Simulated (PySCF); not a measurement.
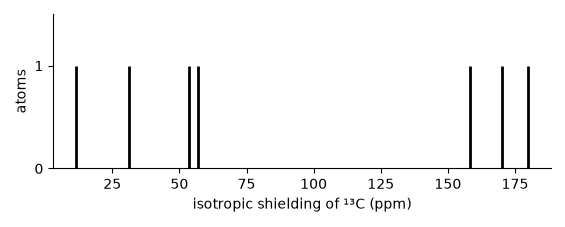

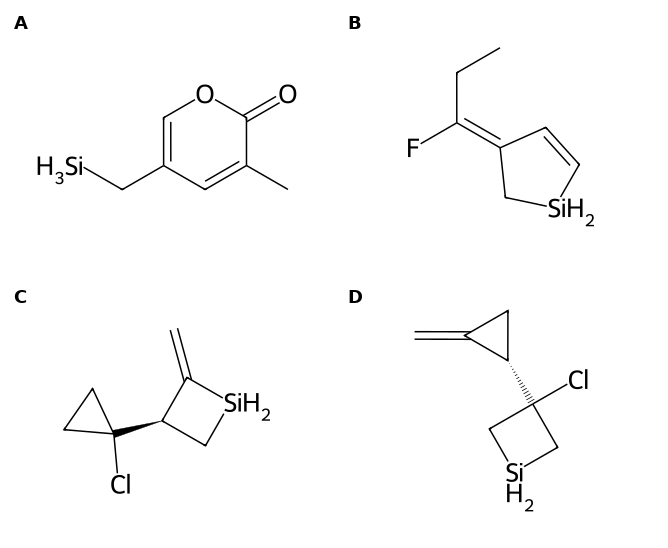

The sticks are computed shieldings of one of the molecules, for one fixed geometry (GFN2-xTB) with near-equal lines merged to their mean. Low shielding means a high chemical shift. Method: GIAO PBE0/pcSseg-1 NMR shielding, non-relativistic, gas phase (PySCF 2.14.0).

Question: Match the spectrum to a structure.

Answer: B, `CC/C(F)=C1\C=C[SiH2]C1`. Its 7 C atoms give lines at 11.4, 31.1, 53.5, 57.0, 158.1, 170.1, 180.0 ppm.

The geometry is semi-empirical. Around Si such bond lengths and angles can be off by a tenth of an ångström or more and by several degrees, and values that hang on the shape move with them.

Cost: 4 timed runs behind this (PBE0/pcSseg-1 NMR shielding; inputs of 20 atoms) took 79 s to 1.9 min of wall time each, on one thread of Arm Neoverse N1. The hosts were shared with other jobs.
